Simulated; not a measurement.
# CsPt (built on the sites of a database entry of LiPt): phonons and vibrational spectra

Task: relax CsPt (built on the sites of a database entry of LiPt), then find its harmonic phonons.

Main program and level: unnamed code; DFT PBEsol, scalar-relativistic, plane waves, norm-conserving pseudopotentials.

The structure was built from a prototype and need not be the compound's stable phase.

## 1. Starting point

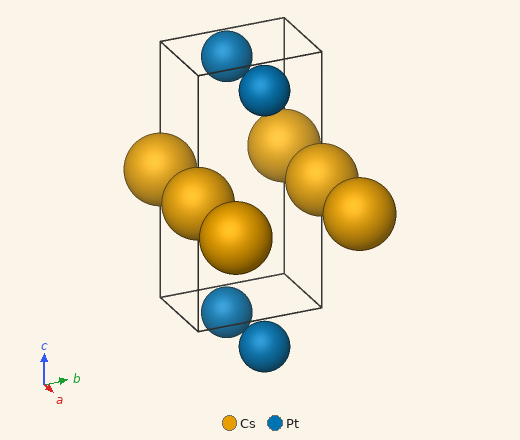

Start, viewed slightly off an axis; caesium orange, platinum blue. 2×1×1 cells are drawn. Some periodic images of atoms are drawn too.

Structure file:

```cif
data_structure
_symmetry_space_group_name_H-M 'P-6m2'
_symmetry_Int_Tables_number 187
_cell_length_a 3.8654
_cell_length_b 3.8654
_cell_length_c 5.9880
_cell_angle_alpha 90.000
_cell_angle_beta 90.000
_cell_angle_gamma 120.000
_cell_volume 77.48
loop_
_atom_site_label
_atom_site_type_symbol
_atom_site_symmetry_multiplicity
_atom_site_Wyckoff_symbol
_atom_site_fract_x
_atom_site_fract_y
_atom_site_fract_z
_atom_site_occupancy
Cs1 Cs 1 b 0.00000 0.00000 0.50000 1
Pt1 Pt 1 e 0.66667 0.33333 0.00000 1
```

## 2. Relaxation, k-mesh 12×12×8

Harmonic phonons are second derivatives at a point where the forces vanish, and they are wanted at zero stress, so atoms and cell are relaxed first.

File input.yaml:

```yaml
crystal:
  lattice:
    - [3.86544, 0.0, 0.0]
    - [-1.93272, 3.34757, 0.0]
    - [0.0, 0.0, 5.98803]
  atoms:
    - { symbol: Cs, position: [0.0, 0.0, 0.5] }
    - { symbol: Pt, position: [0.6666666667, 0.3333333333, 0.0] }
kpoints:
  mp_grid: { grid: [12, 12, 8] }
hamiltonian:
  xc: pbesol
  pseudopotentials: { kind: nc }
scf:
  occupations: { method: gaussian, width: 0.1 }
output:
  forces: true
  stress: true
  eigenvalues: true
  write_density: true
  write_potential: true
  elf: true
  volumetric_format: npy
relax:
  adjacent_minimum: "off"
  f_tol: 0.005
  max_steps: 80
  cell: { stress_tol: 0.05 }
```

On the command line:

```console
$ dft run input.yaml --threads 8 --pin off --max-ram 14336MiB --backend cpu --events-out ev --progress --plain --runs-dir out
```

Numbers of over 12 decimals in the logs are rounded to 6 here.

Log:

```text
Engine: dft, x86_64-unknown-linux-gnu
Pseudopotentials: kind: nc
Pseudopotential: Cs, nc, valence charge 9, recommended cutoff 680.284656 eV (normal), Cs.nc.paw (PseudoDojo's, or run here from an input of PseudoDojo's: the run reads no file of this project's for it)
Pseudopotential: Pt, nc, valence charge 18, recommended cutoff 1142.878222 eV (normal), Pt.nc.paw (PseudoDojo's, or run here from an input of PseudoDojo's: the run reads no file of this project's for it)
Functional definition: PBEsol
  exchange = pbesol_x
  correlation = pbesol_c
Crystal: 2 atoms, lattice volume = 77.484 Å³
Basis set: ecut = 1142.878222 eV, 6825 PW (Γ), exchange–correlation on 90×90×144 points (8 copies of the dense FFT grid, shifted against one another)
Bands: 18, of which v1, the nominal top of the filled ones, is band 14 counted from 1 (13 counted from 0)
Symmetry: 12 space group operations
Space group: P-6m2 (ITA 187), of the structure as read, at distance tolerance 4.3e-5 Å
k-points: 95 of 1152 (time reversal used)
Non-local potential: Cs, projectors of the file, l = 0: 2, l = 1: 2, l = 2: 2, l = 3: 2
Non-local potential: Pt, projectors of the file, l = 0: 2, l = 1: 2, l = 2: 2, l = 3: 2
Initial density: superposition of atomic densities (chi_scale 0.1, normalization cell, long waves kept (reshape's long-wave potential 0.01 eV rms))
Initial wavefunctions: pseudopotential atomic-orbital guess
Functional: x = pbesol(κ = 0.804, μ = 0.123457), c = pbesol(β = 0.046)
SCF iter   1: F=—  HF=-4192.797774 eV  |F-HF|=—  |Δ(HF+E_count)|=         —  Δρ=2.02e-1  dr2=8.64e1  ethr=3.10e-3  ⟨swp⟩=9.4  Hψ=12222  notcnv=0
preconditioner: auto → Kerker (q_TF=auto, 2.289 Å⁻¹)  [metal: Δε(μ)=0.004 eV  Ē_g=6.639 eV  σ=0.100 eV  W_gap=0.02  n_scr=22 (ndim 8)  ℏωp=17.4 eV  f_vac=0.000  D(μ)=5.74/eV (n_scr^D=54)]
SCF iter   2: F=—  HF=-4188.831488 eV  |F-HF|=—  |Δ(HF+E_count)|=    3.97e0  Δρ=1.03e-1  dr2=9.77e0  ethr=3.10e-3  ⟨swp⟩=4.8  Hψ=6293  notcnv=0  defer=1
SCF iter   3: F=—  HF=-4186.687701 eV  |F-HF|=—  |Δ(HF+E_count)|=    2.14e0  Δρ=3.53e-2  dr2=1.16e0  ethr=3.10e-3  ⟨swp⟩=2.6  Hψ=4156  notcnv=0  defer=30
SCF iter   4: F=—  HF=-4186.447957 eV  |F-HF|=—  |Δ(HF+E_count)|=   2.40e-1  Δρ=7.30e-3  dr2=8.04e-2  ethr=3.10e-3  ⟨swp⟩=2.0  Hψ=3309  notcnv=0  defer=30
SCF iter   5: F=—  HF=-4186.436850 eV  |F-HF|=—  |Δ(HF+E_count)|=   1.11e-2  Δρ=1.84e-3  dr2=1.12e-2  ethr=2.98e-4  ⟨swp⟩=2.0  Hψ=2957  notcnv=0  defer=25
SCF iter   6: F=—  HF=-4186.435099 eV  |F-HF|=—  |Δ(HF+E_count)|=   1.75e-3  Δρ=1.54e-3  dr2=7.09e-3  ethr=4.15e-5  ⟨swp⟩=2.5  Hψ=2716  notcnv=0  defer=25
SCF iter   7: F=—  HF=-4186.434149 eV  |F-HF|=—  |Δ(HF+E_count)|=   9.50e-4  Δρ=9.76e-4  dr2=3.21e-3  ethr=2.63e-5  ⟨swp⟩=1.0  Hψ=1685  notcnv=0  defer=25
SCF iter   8: F=—  HF=-4186.433668 eV  |F-HF|=—  |Δ(HF+E_count)|=   4.80e-4  Δρ=7.63e-4  dr2=1.75e-3  ethr=1.19e-5  ⟨swp⟩=1.0  Hψ=1685  notcnv=0  defer=25
SCF iter   9: F=—  HF=-4186.433309 eV  |F-HF|=—  |Δ(HF+E_count)|=   3.60e-4  Δρ=2.79e-4  dr2=2.62e-4  ethr=6.48e-6  ⟨swp⟩=1.4  Hψ=1730  notcnv=0  defer=25
SCF iter  10: F=—  HF=-4186.433240 eV  |F-HF|=—  |Δ(HF+E_count)|=   6.89e-5  Δρ=5.26e-5  dr2=1.80e-6  ethr=9.71e-7  ⟨swp⟩=2.2  Hψ=2367  notcnv=0  defer=25
SCF iter  11: F=—  HF=-4186.433212 eV  |F-HF|=—  |Δ(HF+E_count)|=   2.77e-5  Δρ=2.14e-5  dr2=2.43e-7  ethr=6.66e-9  ⟨swp⟩=2.4  Hψ=3127  notcnv=0  defer=25
SCF iter  12: F=-4186.433212 eV  HF=-4186.433212 eV  |F-HF|=6.57e-9  |Δ(HF+E_count)|=   1.71e-8  Δρ=6.53e-6  dr2=2.88e-8  ethr=3.70e-10  ⟨swp⟩=15.5  Hψ=16639  notcnv=0
SCF 1 converged in 12 iterations: F = -4186.433212 eV  dr2 = 2.88e-8
relax step   1: F+E_penalty+E_count = -4186.43321202 eV  Δ(F+E_penalty+E_count) = +0.000e0 eV  max|allowed force component| = 1.850e-17 eV/Å  Δτ_max = 0.0000 Å  P = -5.818 GPa  Ω = 77.484 Å³  (12 SCF iters, dr2 threshold 1.00e-7 eV, accepted)
Crystal: 2 atoms, lattice volume = 69.849 Å³
Basis set: ecut = 1142.878222 eV, 6133 PW (Γ), exchange–correlation on 90×90×144 points (8 copies of the dense FFT grid, shifted against one another)
Initial density: handed on by an earlier stage of this run
Initial wavefunctions: those handed on with the density
iter 1 solved again at ethr=8.49e-4 eV; its pass at ethr=3.10e-3 eV (dr2=2.29e-1 eV) is discarded
SCF iter   1: F=—  HF=-4186.761115 eV  |F-HF|=—  |Δ(HF+E_count)|=         —  Δρ=1.27e-2  dr2=2.28e-1  ethr=8.49e-4  ⟨swp⟩=1.0  Hψ=14061  notcnv=0
preconditioner: auto → Kerker (q_TF=auto, 2.329 Å⁻¹)  [metal: Δε(μ)=0.028 eV  Ē_g=7.292 eV  σ=0.100 eV  W_gap=0.15  n_scr=22 (ndim 8)  ℏωp=18.3 eV  f_vac=0.000  D(μ)=2.03/eV (n_scr^D=22)]
SCF iter   2: F=—  HF=-4186.724321 eV  |F-HF|=—  |Δ(HF+E_count)|=   3.68e-2  Δρ=3.91e-3  dr2=1.50e-2  ethr=8.44e-4  ⟨swp⟩=2.0  Hψ=2245  notcnv=0
SCF iter   3: F=—  HF=-4186.721760 eV  |F-HF|=—  |Δ(HF+E_count)|=   2.56e-3  Δρ=1.87e-3  dr2=9.90e-3  ethr=5.56e-5  ⟨swp⟩=1.6  Hψ=2370  notcnv=0
SCF iter   4: F=—  HF=-4186.718193 eV  |F-HF|=—  |Δ(HF+E_count)|=   3.57e-3  Δρ=6.66e-4  dr2=1.49e-3  ethr=3.67e-5  ⟨swp⟩=2.0  Hψ=1900  notcnv=0
SCF iter   5: F=—  HF=-4186.717695 eV  |F-HF|=—  |Δ(HF+E_count)|=   4.98e-4  Δρ=3.74e-4  dr2=1.02e-4  ethr=5.52e-6  ⟨swp⟩=2.3  Hψ=2567  notcnv=0
SCF iter   6: F=—  HF=-4186.717680 eV  |F-HF|=—  |Δ(HF+E_count)|=   1.56e-5  Δρ=6.50e-5  dr2=2.27e-6  ethr=3.77e-7  ⟨swp⟩=2.5  Hψ=2925  notcnv=0  defer=1
SCF iter   7: F=—  HF=-4186.717682 eV  |F-HF|=—  |Δ(HF+E_count)|=   2.39e-6  Δρ=2.07e-5  dr2=2.22e-7  ethr=8.40e-9  ⟨swp⟩=2.3  Hψ=2851  notcnv=0  defer=1
SCF iter   8: F=-4186.717682 eV  HF=-4186.717682 eV  |F-HF|=7.82e-9  |Δ(HF+E_count)|=   1.77e-7  Δρ=5.37e-6  dr2=1.49e-8  ethr=7.41e-10  ⟨swp⟩=13.6  Hψ=15643  notcnv=0
SCF 2 converged in 8 iterations: F = -4186.717682 eV  dr2 = 1.49e-8
relax step   2: F+E_penalty+E_count = -4186.71768243 eV  Δ(F+E_penalty+E_count) = -2.845e-1 eV  max|allowed force component| = 6.939e-18 eV/Å  Δτ_max = 0.0000 Å  P = -5.411 GPa  Ω = 69.849 Å³  energy of the carried Pulay correction = +3.158e-4 eV  (8 SCF iters, dr2 threshold 2.00e-7 eV, accepted)
Crystal: 2 atoms, lattice volume = 59.992 Å³
Basis set: ecut = 1142.878222 eV, 5213 PW (Γ), exchange–correlation on 90×90×144 points (8 copies of the dense FFT grid, shifted against one another)
iter 1 solved again at ethr=1.77e-3 eV; its pass at ethr=3.10e-3 eV (dr2=4.77e-1 eV) is discarded
SCF iter   1: F=—  HF=-4187.104439 eV  |F-HF|=—  |Δ(HF+E_count)|=         —  Δρ=2.01e-2  dr2=4.76e-1  ethr=1.77e-3  ⟨swp⟩=1.0  Hψ=14024  notcnv=0
preconditioner: auto → Kerker (q_TF=auto, 2.388 Å⁻¹)  [metal: Δε(μ)=0.006 eV  Ē_g=7.691 eV  σ=0.100 eV  W_gap=0.03  n_scr=22 (ndim 8)  ℏωp=19.8 eV  f_vac=0.000  D(μ)=1.70/eV (n_scr^D=8)]
SCF iter   2: F=—  HF=-4187.024910 eV  |F-HF|=—  |Δ(HF+E_count)|=   7.95e-2  Δρ=5.75e-3  dr2=3.01e-2  ethr=1.76e-3  ⟨swp⟩=2.0  Hψ=2362  notcnv=0
SCF iter   3: F=—  HF=-4187.020114 eV  |F-HF|=—  |Δ(HF+E_count)|=   4.80e-3  Δρ=2.95e-3  dr2=1.79e-2  ethr=1.11e-4  ⟨swp⟩=1.1  Hψ=2093  notcnv=0
SCF iter   4: F=—  HF=-4187.013701 eV  |F-HF|=—  |Δ(HF+E_count)|=   6.41e-3  Δρ=9.62e-4  dr2=2.26e-3  ethr=6.64e-5  ⟨swp⟩=2.3  Hψ=2248  notcnv=0
SCF iter   5: F=—  HF=-4187.013016 eV  |F-HF|=—  |Δ(HF+E_count)|=   6.85e-4  Δρ=4.81e-4  dr2=1.43e-4  ethr=8.37e-6  ⟨swp⟩=2.1  Hψ=2601  notcnv=0
SCF iter   6: F=—  HF=-4187.012993 eV  |F-HF|=—  |Δ(HF+E_count)|=   2.28e-5  Δρ=7.39e-5  dr2=2.72e-6  ethr=5.31e-7  ⟨swp⟩=2.4  Hψ=3179  notcnv=0
SCF iter   7: F=-4187.012994 eV  HF=-4187.012994 eV  |F-HF|=5.12e-8  |Δ(HF+E_count)|=   1.47e-6  Δρ=1.93e-5  dr2=1.66e-7  ethr=7.41e-10  ⟨swp⟩=14.7  Hψ=19062  notcnv=0
SCF 3 converged in 7 iterations: F = -4187.012994 eV  dr2 = 1.66e-7
relax step   3: F+E_penalty+E_count = -4187.01299449 eV  Δ(F+E_penalty+E_count) = -2.953e-1 eV  max|allowed force component| = 9.252e-18 eV/Å  Δτ_max = 0.0000 Å  P = -3.727 GPa  Ω = 59.992 Å³  energy of the carried Pulay correction = +7.707e-4 eV  (7 SCF iters, dr2 threshold 2.00e-7 eV, accepted)
[...]
relax step   4: F+E_penalty+E_count = -4187.15423325 eV  Δ(F+E_penalty+E_count) = -1.412e-1 eV  max|allowed force component| = 9.252e-18 eV/Å  Δτ_max = 0.0000 Å  P = -0.825 GPa  Ω = 53.116 Å³  energy of the carried Pulay correction = +1.125e-3 eV  (7 SCF iters, dr2 threshold 2.00e-7 eV, accepted)
[...]
relax step   5: F+E_penalty+E_count = -4187.16288751 eV  Δ(F+E_penalty+E_count) = -8.654e-3 eV  max|allowed force component| = 6.476e-17 eV/Å  Δτ_max = 0.0000 Å  P = +2.745 GPa  Ω = 48.743 Å³  energy of the carried Pulay correction = +1.365e-3 eV  (7 SCF iters, dr2 threshold 2.00e-7 eV, accepted)
[...]
relax step   6: F+E_penalty+E_count = -4187.18395377 eV  Δ(F+E_penalty+E_count) = -2.107e-2 eV  max|allowed force component| = 2.197e-17 eV/Å  Δτ_max = 0.0000 Å  P = -0.248 GPa  Ω = 51.616 Å³  energy of the carried Pulay correction = +1.203e-3 eV  (7 SCF iters, dr2 threshold 2.00e-7 eV, accepted)
[...]
relax step   7: F+E_penalty+E_count = -4187.18508495 eV  Δ(F+E_penalty+E_count) = -1.131e-3 eV  max|allowed force component| = 9.252e-18 eV/Å  Δτ_max = 0.0000 Å  P = -0.030 GPa  Ω = 51.264 Å³  energy of the carried Pulay correction = +1.222e-3 eV  (6 SCF iters, dr2 threshold 2.00e-7 eV, accepted)
[...]
relax step   8: F+E_penalty+E_count = -4187.18509030 eV  Δ(F+E_penalty+E_count) = -5.348e-6 eV  max|allowed force component| = 2.544e-17 eV/Å  Δτ_max = 0.0000 Å  P = -0.002 GPa  Ω = 51.238 Å³  energy of the carried Pulay correction = +1.223e-3 eV  (5 SCF iters, dr2 threshold 7.84e-9 eV, accepted)
Basis set: ecut = 1142.878222 eV, 4489 PW (Γ), exchange–correlation on 80×80×128 points (8 copies of the dense FFT grid, shifted against one another)
Initial wavefunctions: pseudopotential atomic-orbital guess (no wavefunctions were taken with the density)
iter 1 solved again at ethr=3.67e-6 eV; its pass at ethr=3.10e-3 eV (dr2=9.91e-4 eV) is discarded
SCF iter   1: F=—  HF=-4187.184030 eV  |F-HF|=—  |Δ(HF+E_count)|=         —  Δρ=2.15e-4  dr2=7.80e-7  ethr=3.67e-6  ⟨swp⟩=3.5  Hψ=16956  notcnv=0
eigensolver tolerance schedule: the retry pair's looser diagonalisation over-reported the residual by 1268.76 of it (diagonalisation noise at an unbounded share of the residual, at the tolerance the schedule requests for it); recorded, not acted on — ethr = c·dr2/N_el stays at c = 1.0e-1
preconditioner: auto → Kerker (q_TF=auto, 2.452 Å⁻¹)  [metal: Δε(μ)=0.023 eV  Ē_g=8.412 eV  σ=0.100 eV  W_gap=0.13  n_scr=10 (ndim 8)  ℏωp=21.4 eV  f_vac=0.000  D(μ)=1.14/eV (n_scr^D=2)]
SCF iter   2: F=—  HF=-4187.184206 eV  |F-HF|=—  |Δ(HF+E_count)|=   1.76e-4  Δρ=1.10e-4  dr2=2.05e-7  ethr=2.89e-9  ⟨swp⟩=2.8  Hψ=3473  notcnv=0
SCF iter   3: F=—  HF=-4187.184207 eV  |F-HF|=—  |Δ(HF+E_count)|=   1.15e-6  Δρ=3.56e-6  dr2=4.22e-9  ethr=7.59e-10  ⟨swp⟩=2.0  Hψ=2666  notcnv=0
SCF iter   4: F=—  HF=-4187.184207 eV  |F-HF|=—  |Δ(HF+E_count)|=  9.00e-10  Δρ=1.06e-6  dr2=1.56e-10  ethr=1.56e-11  ⟨swp⟩=2.0  Hψ=2936  notcnv=0
SCF iter   5: F=—  HF=-4187.184207 eV  |F-HF|=—  |Δ(HF+E_count)|=  8.19e-12  Δρ=5.17e-7  dr2=4.58e-11  ethr=1.00e-12  ⟨swp⟩=9.7  Hψ=11502  notcnv=0
SCF iter   6: F=-4187.184207 eV  HF=-4187.184207 eV  |F-HF|=9.09e-13  |Δ(HF+E_count)|=  5.46e-12  Δρ=5.02e-8  dr2=1.65e-12  ethr=1.00e-12  ⟨swp⟩=6.9  Hψ=8301  notcnv=0
SCF 9 converged in 6 iterations: F = -4187.184207 eV  dr2 = 1.65e-12
relax step   9: F+E_penalty+E_count = -4187.18420742 eV  Δ(F+E_penalty+E_count) = +8.829e-4 eV  max|allowed force component| = 1.850e-17 eV/Å  Δτ_max = 0.0000 Å  P = -0.005 GPa  Ω = 51.238 Å³  stress off target by 5.05e-3 GPa  SCF on the basis re-selected at this cell (its energy is not comparable with the rows above)  (6 SCF iters)
basis re-selected at this cell: Δ(F+E_penalty+E_count) = +8.829e-4 eV, ΔP = -0.003 GPa vs the last step (what re-selecting the basis moved, of the pressure what is left beyond the Pulay correction that the steps carried, after the strain that the cell walked since its last selection, with what the two solves' SCF thresholds leave and, on support functions, any second-order correction that the steps lacked; it is no measure of the basis error at this ecutwfc). The dense FFT grid was sized anew with the basis: this SCF ran on 40×40×64 points, the steps before it on 45×45×72, so part of this shift can come from that change (see relax.cell in the input reference). [rest of the remark cut]
SCF converged after 6 iterations
Free energy (F): -4187.184207 eV
Harris-Foulkes:  -4187.184207 eV  (|F-HF|=9.09e-13)
Internal energy: -4187.178531 eV  (E = F + TS)
E sigma→0 (E₀):  -4187.181369 eV
Entropy (-TS):   -0.005676 eV (-2.838 meV/atom)
Fermi energy:    13.065614 eV
--- Per-component energies (eV) ---
  E_band       = -272.986438
  E_kinetic    = 1160.977039
  E_local      = -3147.918210  (includes V_loc(G=0)·N_el)
  E_nonlocal   = 305.309814
  E_hartree    = 999.991662
  E_xc         = -830.609990
  E_vxc        = -591.338422  (∫ρ·V_xc dr)
  E_ewald      = -2674.928847
  E_smearing   = -0.005676  (= −TS)
  E_closure    = -0.000000  (closes the sum)
  Σ components = -4187.184207   (vs F -4187.184207, Δ=0.00e0)
--- Forces (eV/Å), atoms counted from 1 ---
  atom   1  Cs    -0.00000000     0.00000000     0.00000000
  atom   2  Pt    -0.00000000     0.00000000     0.00000000
  max |Σ_I F_I| component: 1.11e-16 eV/Å
--- Stress (GPa, compression-positive) ---
       -0.005049      -0.000000       0.000000
        0.000000      -0.005049      -0.000000
        0.000000      -0.000000      -0.003845
  P = ⅓ Tr σ = -0.0046 GPa (-0.046 kbar)
--- Band table (eV; the first three rows and the last of 95) ---
  k-point 0: bands = [... 10 lower, 11.3279, 11.3279, 12.0643, 12.0643, 15.7653, 18.0797, 18.2001, 18.2001]
  k-point 1: bands = [... 10 lower, 11.3205, 11.3205, 12.0684, 12.0684, 15.7319, 17.5695, 18.2368, 18.2368]
  k-point 2: bands = [... 10 lower, 11.3035, 11.3035, 12.0771, 12.0771, 15.5899, 16.4558, 18.3317, 18.3317]
  k-point 94: bands = [... 10 lower, 11.0419, 11.2565, 11.5051, 14.2480, 15.1020, 18.6917, 19.0175, 19.4499]
--- Relaxed structure (8 steps of the walk, 8 accepted, 1 SCFs on fresh bases) ---
  F+E_penalty+E_count = -4187.18420742 eV   max|allowed force component| = 1.850e-17 eV/Å   (the final SCF, on the basis selected at the relaxed cell)
  cell:  # Å, volume = 51.2381 Å³
    - [3.284623, -6.448370016908323e-17, 0]
    - [-1.642311, 2.844567, 0]
    - [0, 0, 5.483921]
  atoms:
    - { symbol: Cs, position: [-2.7755575615628914e-17, 0, 0.500000] }
    - { symbol: Pt, position: [0.666667, 0.333333, 0] }
```

Run time: 46 s. Hardware: 8 threads of AMD EPYC 7R43, shared host; peak memory 1 GiB; 5.9 min of CPU time.

Step by step:

```tsv
step	energy less that of the first step (eV)	largest force component (eV/Å)	pressure (GPa)	volume (Å³)
1	0.0000	0.0000	-5.82	77.48
2	-0.2845	0.0000	-5.41	69.85
3	-0.5798	0.0000	-3.73	59.99
4	-0.7210	0.0000	-0.83	53.12
5	-0.7297	0.0000	2.75	48.74
6	-0.7507	0.0000	-0.25	51.62
7	-0.7519	0.0000	-0.03	51.26
8	-0.7519	0.0000	0.00	51.24
9*	-0.7510	0.0000	0.00	51.24
```

Relaxation steps marked * repeat the geometry before them on a plane-wave basis chosen anew for their cell, so energy and pressure can jump there.

Forces are held to the 12 operations that the run works with; a distortion that breaks them can't arise in this run.

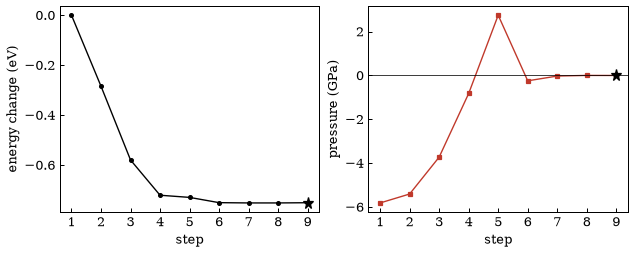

Energy and pressure along the relaxation. Stars mark steps on a basis chosen anew.

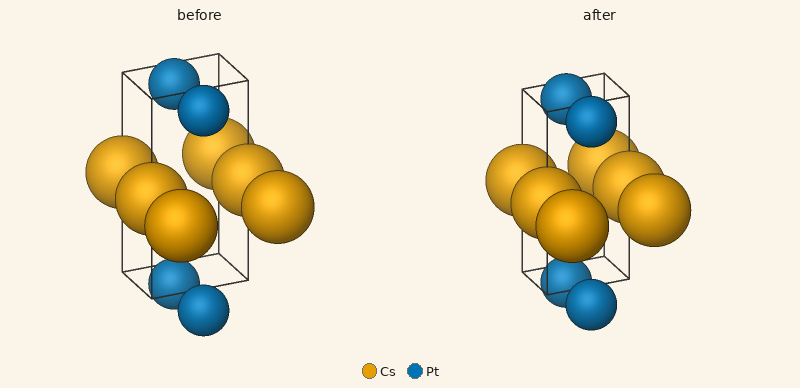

The structure before and after the relaxation, drawn at the same scale.

```tsv
cell as run	before	after	change
a (Å)	3.865	3.285	-15.0 %
b (Å)	3.865	3.285	-15.0 %
c (Å)	5.988	5.484	-8.4 %
volume (Å³/atom)	38.74	25.62	-33.9 %
```

The relaxed structure:

```
Cs Pt
1.0
     3.28462    0.00000    0.00000
    -1.64231    2.84457    0.00000
     0.00000    0.00000    5.48392
Cs Pt
1 1
Direct
  0.00000 0.00000 0.50000
  0.66667 0.33333 0.00000
```

This step gave:

```yaml
pressure: -0.004648 GPa
volume_per_atom: 25.62 Å³
gap_on_the_k_mesh: 0 eV
```

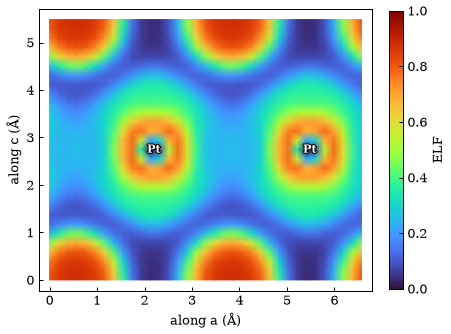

ELF in the ac plane at fractional y = 0.333, with atoms of Pt within 0.2 Å of it. It is the smooth field of the valence electrons, not physical close to the nuclei. The map starts off the cell's origin, so that atoms lie inside it.

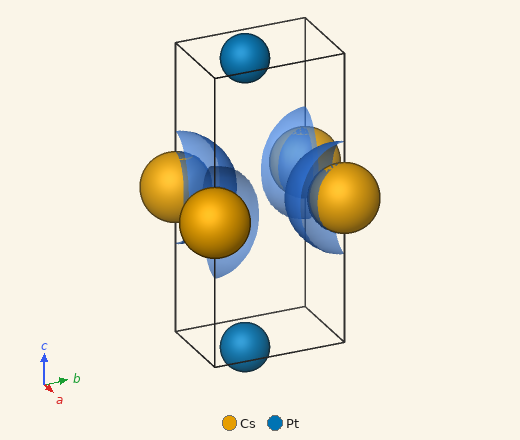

Surface of ELF = 0.81.

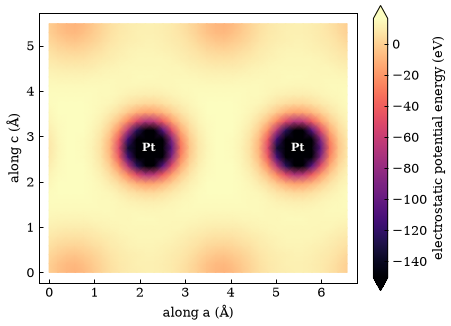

Electrostatic potential energy in the ac plane at fractional y = 0.333, with atoms of Pt within 0.2 Å of it. With pseudopotentials it is smooth inside the atoms' cores, unlike the true potential. The map starts off the cell's origin, so that atoms lie inside it.

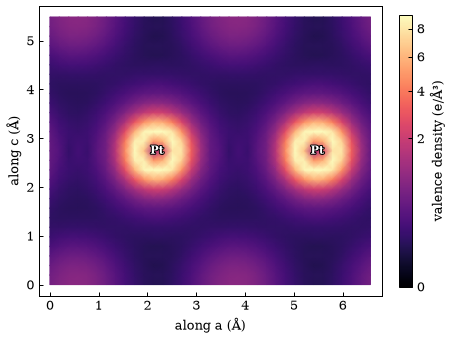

Valence density in the ac plane at fractional y = 0.333, with atoms of Pt within 0.2 Å of it. It is the smooth field of the valence electrons, not physical close to the nuclei. The map starts off the cell's origin, so that atoms lie inside it. The colour scale is stretched toward low values.

In this step the volume went from 38.74 to 25.62 Å³/atom.

[end of part 1 of 2]

[Logs are printed without paths, hosts, clocks, repeated set-up lines and the standing remarks that a program may print on its own settings, such as how far it seeks lower states.]

[Hosts, paths, dates, database ids (printed as entryN), source tags and the programs' standing remarks are cut or masked in the printed files.]
